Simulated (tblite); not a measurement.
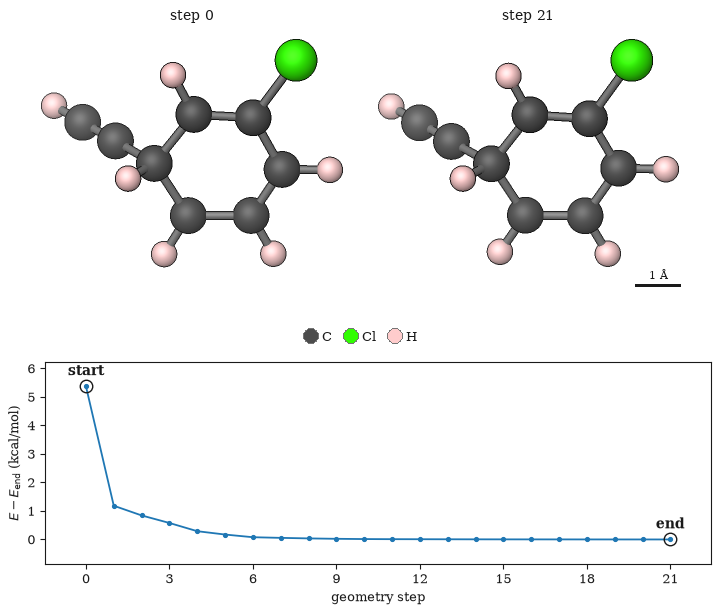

First and last geometry of a relaxation of C8H6Cl (multiplicity 2), with the history of the run. A ball-and-stick model, seen at a tilt.

Method: tblite 0.8.0, GFN2-xTB geometry optimisation, gas phase. 

Read the history and describe the run.

Answer. It converged. Over 21 geometry steps the energy falls by 5.38 kcal/mol. The largest move after the best rigid fit is that of an H atom, 0.053 Å. Largest moves by element: H 0.053 Å, C 0.046 Å, Cl 0.008 Å. Among the contacts that change: C–C 1.425 → 1.355 Å, C–C 1.339 → 1.403 Å, C–C 1.448 → 1.403 Å, C–H 1.078 → 1.049 Å. Among the angles between lasting bonds that change: C–C–H 109.9° → 105.6°, C–C–H 119.1° → 116.5°, C–C–C 121.2° → 118.8°. The run took 0.13 s on 1 thread of Arm Neoverse V2 (shared host).

```csv
step,"E − E(0), kcal/mol"
0,0.00
1,-4.19
2,-4.53
3,-4.80
4,-5.09
5,-5.20
6,-5.30
7,-5.32
8,-5.34
9,-5.35
10,-5.36
11,-5.37
12,-5.37
13,-5.37
14,-5.37
15,-5.37
16,-5.37
17,-5.37
18,-5.37
19,-5.38
20,-5.38
21,-5.38
```
